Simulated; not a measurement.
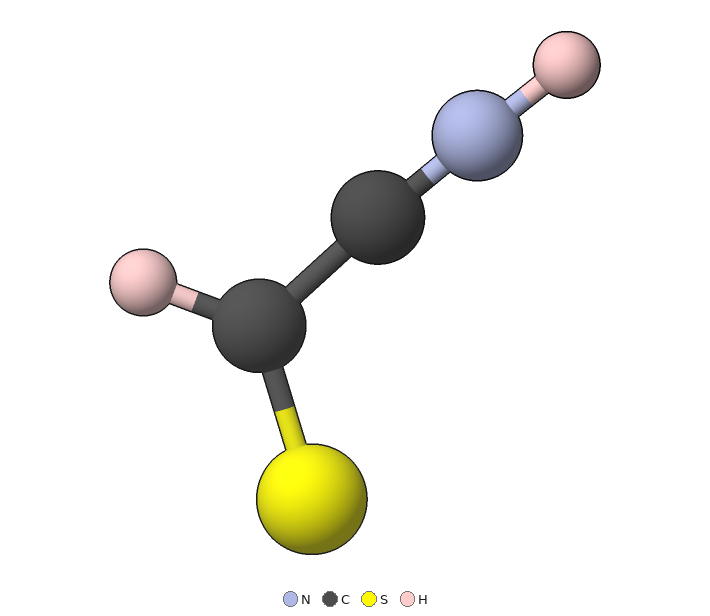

A ball-and-stick model of a molecule. Every bond is drawn as one stick, whatever its order.

The species has charge +1 and is a spin singlet. The computed structure is the end point of a PBE0-D4/def2-TZVP optimisation. No frequency run is at hand to confirm it as a minimum.

Description:

Formula C₂H₂NS⁺. The point group is Cs. All atoms lie on one plane. Coordination: 1 N linear; 1 C linear; 1 C trigonal planar.

Cost: the PBE0-D4/def2-TZVP run behind this (6 atoms in its input) took 19 s of wall time on 2 threads of Arm Neoverse V1. The host was shared with other jobs. The program was a development build.
